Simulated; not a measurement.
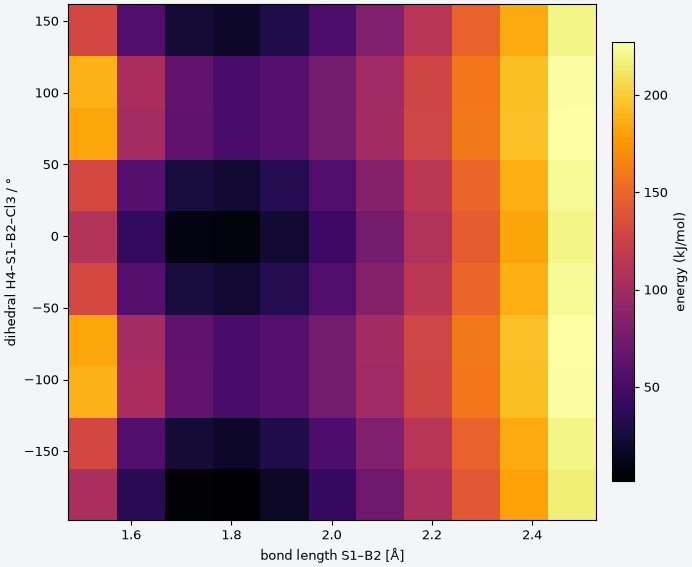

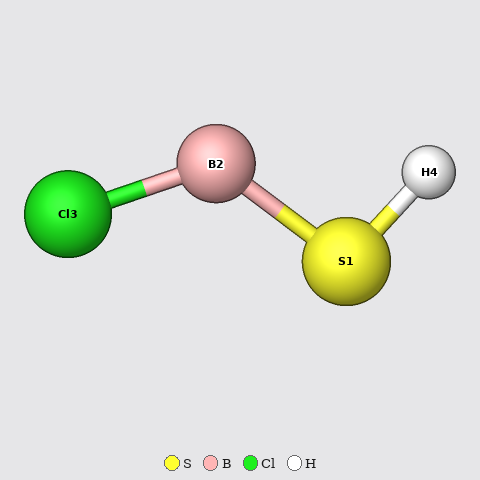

Energy landscape of BClHS, SMILES S[B]Cl, spin multiplicity 2. Coordinates scanned: (1) bond length S1–B2; (2) dihedral H4–S1–B2–Cl3. Nothing is relaxed (all other coordinates rigid). Grid: 11 × 10 points; 66 points were computed and 44 follow by symmetry. Energies are in kJ/mol, from the relaxed molecule at the same level. Energies and slopes of some neighbouring points disagree (a jump in structure or state, or too coarse a mesh). The calculation used UHF-MP2, frozen core/def2-TZVP.

The picture shows one coloured cell a grid point. The second picture is the structure at the lowest point.

**Describe this landscape.**

The lowest grid point is at bond length S1–B2 = 1.810 Å, dihedral H4–S1–B2–Cl3 = −180°, 1.5 kJ/mol from the relaxed molecule at the same level. Some other grid points that lie below all their computed neighbours, which need not make them true minima: bond length S1–B2 = 1.810 Å, dihedral H4–S1–B2–Cl3 = 0° (5 kJ/mol higher). The highest grid point, bond length S1–B2 = 2.480 Å, dihedral H4–S1–B2–Cl3 = −72°, lies 225 kJ/mol above the lowest.

Each point was launched as `dft run input.yaml --threads 1 --pin off --max-ram 2560MiB --backend cpu --events-out ev --progress --plain --runs-dir out`. The whole map (66 points run) took 5.8 min on 1 thread of Arm Neoverse V2 (shared host).
